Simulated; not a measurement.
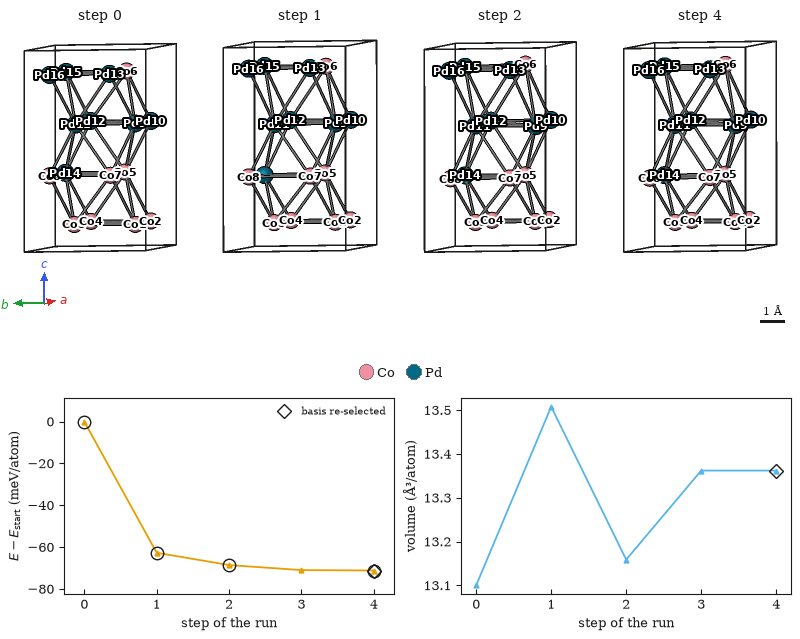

Frames of a relaxation of a crystal of CoPd (a generated structure, set up in P1) (coarse preliminary run), marked on the history of the run. Style: ball-and-stick. Shown: the cell of the calculation, from a free direction.

Case: elements placed on the hcp lattice with like neighbours.

Level of theory: DFT PBE, scalar-relativistic, plane waves, PAW.

The input:
```yaml
crystal:
  lattice:
    - [2.66409818, -4.61435338, 0.0]
    - [2.66409818, 4.61435338, 0.0]
    - [0.0, 0.0, 8.52511418]
  atoms:
    - { symbol: Co, position: [0.3318033122, 0.1686036069, 0.1221793954], spin: 3.0 }
    - { symbol: Co, position: [0.8279480188, 0.167372501, 0.1251748394], spin: 3.0 }
    - { symbol: Co, position: [0.3311962368, 0.6714961396, 0.1256065537], spin: 3.0 }
    - { symbol: Co, position: [0.8275671196, 0.660396531, 0.1269738666], spin: 3.0 }
    - { symbol: Co, position: [0.6620561137, 0.3360032048, 0.3746245724], spin: 3.0 }
    - { symbol: Co, position: [0.6734940213, 0.3272925871, 0.8756113911], spin: 3.0 }
    - { symbol: Co, position: [0.1645675631, 0.3308420685, 0.372222113], spin: 3.0 }
    - { symbol: Co, position: [0.1689794101, 0.8356326519, 0.3731473053], spin: 3.0 }
    - { symbol: Pd, position: [0.3436236254, 0.1734178119, 0.6233224111] }
    - { symbol: Pd, position: [0.8362174546, 0.1690823203, 0.6217328869] }
    - { symbol: Pd, position: [0.3306217055, 0.6611016094, 0.6224942033] }
    - { symbol: Pd, position: [0.8278871929, 0.6638573742, 0.6261446223] }
    - { symbol: Pd, position: [0.1735244641, 0.3412956642, 0.8760264556] }
    - { symbol: Pd, position: [0.6678054542, 0.8311014789, 0.3739225255] }
    - { symbol: Pd, position: [0.6651154915, 0.8240575888, 0.8753935507] }
    - { symbol: Pd, position: [0.1748454613, 0.8365292639, 0.8743921937] }
  symmetry: { detect: false }
basis:
  ecutwfc: 420
kpoints:
  mp_grid: { grid: [3, 3, 2], shift: [0.0, 0.0, 0.5] }
hamiltonian:
  xc: pbe
scf:
  occupations: { method: gaussian, width: 0.1 }
  lower_state_search: "off"
output:
  forces: true
  stress: true
  eigenvalues: true
  populations: true
magnetization:
  spin_polarized: true
relax:
  adjacent_minimum: "off"
  f_tol: 0.04
  max_steps: 50
  cell: { stress_tol: 0.3 }
```

Command:
```bash
dft run input.yaml --threads 4 --pin off --max-ram 9216MiB --backend cpu --events-out ev --progress --plain --runs-dir out
```

### What happens along the run?

Over 3 accepted moves (4 points after the start) the energy falls by 71.2 meV per atom. Largest force component: 1.9 eV/Å at the start, 0.029 eV/Å at the end. Pressure: 5.43 GPa at the start and −0.10 GPa at the end. At 1 point the geometry stayed and the basis and grid were re-selected for the new cell (energy shift of 0.2 meV per atom at most each time). Co6 moves most relative to the cell: 0.20 Å along [0 1 2]. By element the largest moves are Co 0.20 Å, Pd 0.15 Å. The drawn cell changes as follows: a 5.328 → 5.351 Å (+0.4 %), b 5.328 → 5.353 Å (+0.5 %), c 8.525 → 8.620 Å (+1.1 %), β 90.0° → 89.8°; the volume changes by +2.0 %. Some distances before and after: Co6–Pd9 2.636 → 2.958 Å, Pd11–Pd15 2.652 → 2.885 Å, Pd12–Pd15 2.595 → 2.803 Å, Co6–Pd10 2.623 → 2.828 Å. The space group (tolerance 0.01 Å) goes from P1 (No. 1) to Cm (No. 8). Cost: 3.2 min on 4 threads of Intel(R) Xeon(R) Platinum 8375C CPU @ 2.90GHz (Ice Lake), with other jobs on the host, peak memory 1.4 GiB. From step 0 to 1: Pd atoms move most (0.15 Å), volume +3.1 %, energy −62.7 meV per atom. From step 1 to 2: Co6 moves most (0.15 Å), volume −2.6 %, energy −5.9 meV per atom. From step 2 to 4: Co6 moves most (0.04 Å), volume +1.5 %, energy −2.6 meV per atom.

Limits of the set-up: the k-point mesh is coarse for a cell with partly filled bands.
